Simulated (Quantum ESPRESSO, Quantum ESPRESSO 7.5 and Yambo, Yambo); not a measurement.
# Excitons of SnSe2 (1T monolayer) on ever denser meshes

Wanted: excitons and ε₂ of SnSe2 (1T monolayer), with cost.

Calculated with Quantum ESPRESSO 7.5 and Yambo 5.3.0; PBE and many-body steps on it, plane waves.

## (1) The starting structure

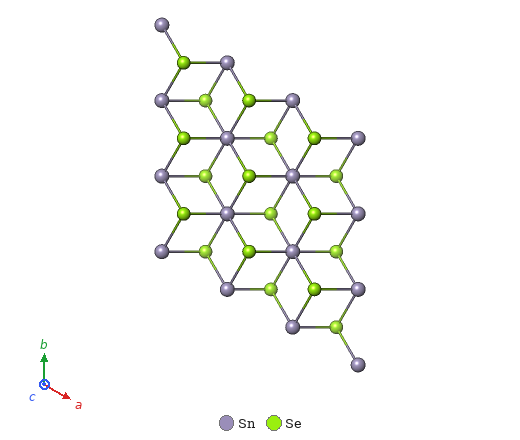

The starting structure, seen from above (tin purple, selenium green). 3×3×1 cells are drawn. Some periodic images of atoms are drawn too.

The cell holds 3 atoms: 1 Sn and 2 Se. Its edges and angles: a = 3.873 Å, b = 3.873 Å, c = 15.000 Å, α = 90.0°, β = 90.0°, γ = 120.0°. It derives from  ([{'formula': 'SnSe2', 'spacegroup': 164, 'source': 'prototype of the bulk crystal'}]). Vacuum lies along c.

The structure was relaxed with PBE. The runs that relaxed it are not among those shown.

## (2) Empty states on the mesh, 6×6×1 mesh, 168 bands

This step: Quantum ESPRESSO 7.5; DFT, PBE, plane waves, norm-conserving pseudopotentials.

The sums over transitions need many empty states on a uniform mesh; this step solves for them.

File pw.in:

```
&control
  calculation = 'nscf'
  prefix = 'x'
  outdir = 'o'
  pseudo_dir = 'pseudo'
/
&system
  ibrav = 0
  nat = 3
  ntyp = 2
  ecutwfc = 104.0
  nbnd = 168
  force_symmorphic = .true.
/
&electrons
  conv_thr = 1e-9
  electron_maxstep = 80
  diago_full_acc = .true.
  diago_thr_init = 5e-6
/
ATOMIC_SPECIES
  Sn 118.71 Sn.upf
  Se 78.971 Se.upf
CELL_PARAMETERS angstrom
  3.8732933921 -0.0000000000 0.0000000000
  -1.9366466960 3.3543704739 0.0000000000
  0.0000000000 0.0000000000 15.0000000000
ATOMIC_POSITIONS crystal
  Sn 0.0000000000 0.0000000000 0.5000000000
  Se 0.3333333333 0.6666666667 0.6063662008
  Se 0.6666666667 0.3333333333 0.3936337992
K_POINTS automatic
  6 6 1 0 0 0
```

Started as:

```console
> OMP_NUM_THREADS=1 mpirun -n 16 pw.x -nk 4 -in pw.in > pw.out
```

Output:

```text
Program PWSCF v.7.5 starts

     This program is part of the open-source Quantum ESPRESSO suite
     for quantum simulation of materials; please cite
         "P. Giannozzi et al., J. Phys.:Condens. Matter 21 395502 (2009);
         "P. Giannozzi et al., J. Phys.:Condens. Matter 29 465901 (2017);
         "P. Giannozzi et al., J. Chem. Phys. 152 154105 (2020);
     in publications or presentations arising from this work. More details at

     Atomic positions and unit cell read from directory:
     o/x.save/

     Message from routine setup:
[...]
-206.8599-206.8599-146.3526-146.3526-146.3526-146.3526-146.3115-146.3115
[...]
[... 9 further rows ...]
    42.0863  42.4496  42.7359  42.8183  42.9630  43.1169  43.1985  43.6724
    43.9566  44.1004  44.1649  44.4384  44.6152  44.6511  44.8063  45.1955

          k = 0.0000-0.5774 0.0000 ( 23560 PWs)   bands (ev):

     [... further k-points ...]

     highest occupied, lowest unoccupied level (ev):     0.1302    0.9237

     XML data file, pseudopotentials, collected wavefunctions

=------------------------------------------------------------------------------=
   JOB DONE.
=------------------------------------------------------------------------------=
```

Run time: 18 s. Hardware: 16 MPI ranks of Intel Xeon 6975P-C (Granite Rapids), shared host; peak memory 2.5 GiB; 4.6 min of CPU time.

This step gave:

- gap: 0.7935 eV
- k of the valence top: 0, 0.1667, 0
- k of the conduction bottom: 0, -0.5, 0
- least direct gap: 1.098 eV
- k points computed: 7
- lowest point of the top converged band, above the valence top: 44.48 eV

On this mesh the gap is 0.793 eV.

The density comes from a self-consistent run that is not shown.

## (3) Conversion and set-up

This step: Yambo 5.3.0; conversion and set-up on PBE, plane waves, norm-conserving pseudopotentials.

The states are converted to the many-body program's format and the q mesh is built.

Started as:

```console
> (cd o/x.save; p2y > p2y.log; mv SAVE ../..); yambo > setup.log
```

Output:

```text
 Yambo, version 5.3.0

 [02] CORE Variables Setup
 =========================

  [02.01] Unit cells
  ==================

  Cell kind             :  HCP
  Atoms in the cell     :  Sn  Se
  number of Sn atoms    :  1
  number of Se atoms    :  2

  List of atomic masses
  Mass of Sn    :  118.7100
  Mass of Se    :  78.97100

  List of atomic coordinates    : [cc]
  Sn1       :   0.00000   0.00000  14.17295  order 1
  Se1       : -0.30298E-09   4.2259       17.188      order 2
  Se2       :   3.65973   2.11295  11.15790  order 3

[...]
BZ  Q-points                                      :   36

 K/Q-points units:
 rlu = crystal or reduced units; cc = cartesian coordinates; iku = interal k-units

 Q [1]          [rlu]:  0.000000  0.000000  0.000000
 Q [2]          [rlu]:  0.24199E-17  0.16667       0.0000
 Q [3]          [rlu]:  0.48398E-17  0.33333       0.0000
 Q [4]          [rlu]: -0.72597E-17 -0.50000       0.0000
 Q [5]          [rlu]:  0.166667  0.166667  0.000000
 Q [6]          [rlu]:  0.166667  0.333333  0.000000
 Q [7]          [rlu]:  0.333333  0.333333  0.000000

  [03.01] X indexes
  =================

   [03.01.01] Sigma indexes
   ========================

 [06] Game Over & Game summary
```

## (4) Screening and self-energy, 6×6×1 mesh, 168 bands, screening to 129.3 eV

G0W0 replaces the xc potential by the self-energy, built once from these orbitals. Only a window of levels is corrected, while the sums run over the empty bands that the input names.

This step: G0W0 on PBE, plane waves, norm-conserving pseudopotentials.

File gw1.in:

```
HF_and_locXC
gw0
dyson
ppa
em1d
rim_cut
rim_w
RandQpts= 3000000
RandGvec= 100 RL
CUTGeo= "slab z"
RandGvecW= 9 RL
EXXRLvcs= 104 Ry
VXCRLvcs= 416 Ry
Chimod= "HARTREE"
% BndsRnXp
 1 | 168 |
%
NGsBlkXp= 9.5 Ry
% LongDrXp
 1 | 1 | 0 |
%
% GbndRnge
 1 | 168 |
%
DysSolver= "n"
ExtendOut
PPAPntXp= 27.21138 eV
% QPkrange
 2 | 2 | 34 | 37 |
 4 | 4 | 34 | 37 |
 1 | 1 | 34 | 37 |
%
```

Started as:

```console
> OMP_NUM_THREADS=2 mpirun -n 8 yambo -F gw1.in -J gw1 -C gw1 > gw1.log
```

Output:

```text
 Yambo, version 5.3.0

 [02] CORE Variables Setup
 =========================

  [... cell, symmetries and grids as in the set-up ...]

  [02.05] Energies & Occupations
  ==============================

  [X] === General ===
  [X] Electronic Temperature                        :  0.000000  0.000000 [eV K]
  [X] Bosonic    Temperature                        :  0.000000  0.000000 [eV K]
  [X] Finite Temperature mode                       : no
  [X] El. density                                   :  0.35918E+24 [cm-3]
[...]
QP @ state[ 1 ] b range                          :   34   37
  QP @ state[ 2 ] K range                          :   4   4
  QP @ state[ 2 ] b range                          :   34   37
  GF energies kind                                 : Perdew, Burke & Ernzerhof(X)+Perdew, Burke & Ernzerhof(C)
  GF WF`s kind                                     : Perdew, Burke & Ernzerhof(X)+Perdew, Burke & Ernzerhof(C)
  Xs energies kind                                 : Perdew, Burke & Ernzerhof(X)+Perdew, Burke & Ernzerhof(C)
  Xs WF`s kind                                     : Perdew, Burke & Ernzerhof(X)+Perdew, Burke & Ernzerhof(C)

 [14] Game Over & Game summary
```

Numbers from this step:

```yaml
g0w0_gap_on_the_points_computed: 1.864 eV
starting_gap_on_the_mesh: 0.7935 eV
k_of_the_valence_top: 0, 0.1667, 0
k_of_the_conduction_bottom: 0, -0.5, 0
least_direct_g0w0_gap_on_the_computed_points: 2.227 eV
```

The gap on the mesh goes from 0.79 eV to 1.86 eV, a correction of +1.07 eV.

The gap opens by 1.071 eV; the next steps shift the empty bands rigidly by 1.129 eV, the correction at the start's least direct gap. The exciton steps add spin-orbit coupling, which this shift does not hold.

## (5) Empty states on the mesh, 6×6×1 mesh, 116 bands

This step: Quantum ESPRESSO 7.5; DFT, PBE with spin-orbit coupling, plane waves, norm-conserving pseudopotentials.

Edit pw.in of step 2 so:

```diff
@@ -11,4 +11,6 @@
   ecutwfc = 104.0
-  nbnd = 168
+  nbnd = 116
   force_symmorphic = .true.
+  noncolin = .true.
+  lspinorb = .true.
 /
```

Started as:

```console
> OMP_NUM_THREADS=1 mpirun -n 16 pw.x -nk 4 -in pw.in > pw.out
```

Output:

```text
[banner, memory and clock lines left out]
Program PWSCF v.7.5 starts

     Atomic positions and unit cell read from directory:
     o/x.save/

     Message from routine setup:
     using ibrav=0 with symmetry is DISCOURAGED, use correct ibrav instead

     bravais-lattice index     =            0
     lattice parameter (alat)  =       7.3195  a.u.
     unit-cell volume          =    1315.1621 (a.u.)^3
     number of atoms/cell      =            3
     number of atomic types    =            2
     number of electrons       =        70.00
[...]
-206.7703-206.7703-206.7703-206.7703-150.2447-150.2447-150.2447-150.2447
  -144.3869-144.3869-144.3869-144.3869-144.3591-144.3591-144.3591-144.3591
  -128.8892-128.8892 -89.9419 -89.9419 -82.3806 -82.3806 -82.3741 -82.3741
[...]
4.2724   4.2724   5.5308   5.5308   5.8294   5.8294   6.4732   6.4732
     [... 3 further rows ...]
    13.1904  13.1904  13.2310  13.2310  13.5663  13.5663  15.4702  15.4702
    15.5644  15.5644  15.7494  15.7494

          k = 0.0000-0.5774 0.0000 ( 23560 PWs)   bands (ev):

     [... further k-points ...]

     highest occupied, lowest unoccupied level (ev):     0.1905    0.9448

     XML data file, pseudopotentials, collected wavefunctions
```

The job ended after 23 s (16 MPI ranks; peak memory 3 GiB; 4.9 min of CPU time).

This step gave:

```yaml
gap: 0.7542 eV
k_of_the_valence_top: 0, 0, 0
k_of_the_conduction_bottom: 0, -0.5, 0
least_direct_gap: 1.080 eV
k_points_computed: 7
lowest_point_of_the_top_converged_band_above_the_valence_top: 14.78 eV
```

On this mesh the gap is 0.754 eV.

The density comes from a self-consistent run that is not shown, made with spin-orbit coupling and fully relativistic files.

## (6) Conversion and set-up

This step: Yambo 5.3.0; conversion and set-up on PBE with spin-orbit coupling, plane waves, norm-conserving pseudopotentials.

Started as:

```console
> (cd o/x.save; p2y > p2y.log; mv SAVE ../..); yambo > setup.log
```

Output:

```text
 Yambo, version 5.3.0

 [02] CORE Variables Setup
 =========================

  [02.01] Unit cells
  ==================

  Cell kind             :  HCP
  Atoms in the cell     :  Sn  Se
  number of Sn atoms    :  1
  number of Se atoms    :  2

  List of atomic masses
  Mass of Sn    :  118.7100
  Mass of Se    :  78.97100

  List of atomic coordinates    : [cc]
  Sn1       :   0.00000   0.00000  14.17295  order 1
  Se1       : -0.30298E-09   4.2259       17.188      order 2
  Se2       :   3.65973   2.11295  11.15790  order 3

[...]
BZ  Q-points                                      :   36

 K/Q-points units:
 rlu = crystal or reduced units; cc = cartesian coordinates; iku = interal k-units

 Q [1]          [rlu]:  0.000000  0.000000  0.000000
 Q [2]          [rlu]:  0.24199E-17  0.16667       0.0000
 Q [3]          [rlu]:  0.48398E-17  0.33333       0.0000
 Q [4]          [rlu]: -0.72597E-17 -0.50000       0.0000
 Q [5]          [rlu]:  0.166667  0.166667  0.000000
 Q [6]          [rlu]:  0.166667  0.333333  0.000000
 Q [7]          [rlu]:  0.333333  0.333333  0.000000

  [03.01] X indexes
  =================

   [03.01.01] Sigma indexes
   ========================

 [06] Game Over & Game summary
```

(Part 1 of 4 ends here.)

[Paths, hosts, dates, memory and timing lines, banners, echoed tables and standing remarks are left out of the program output.]

[Logs are printed without paths, hosts, clocks, repeated set-up lines and the standing remarks that a program may print on its own settings, such as how far it seeks lower states.]

[Runs of the session that timed out or met a known fault of the program may be left out.]

[Hosts, paths, dates, database ids (printed as entryN), source tags and the programs' standing remarks are cut or masked in the printed files.]
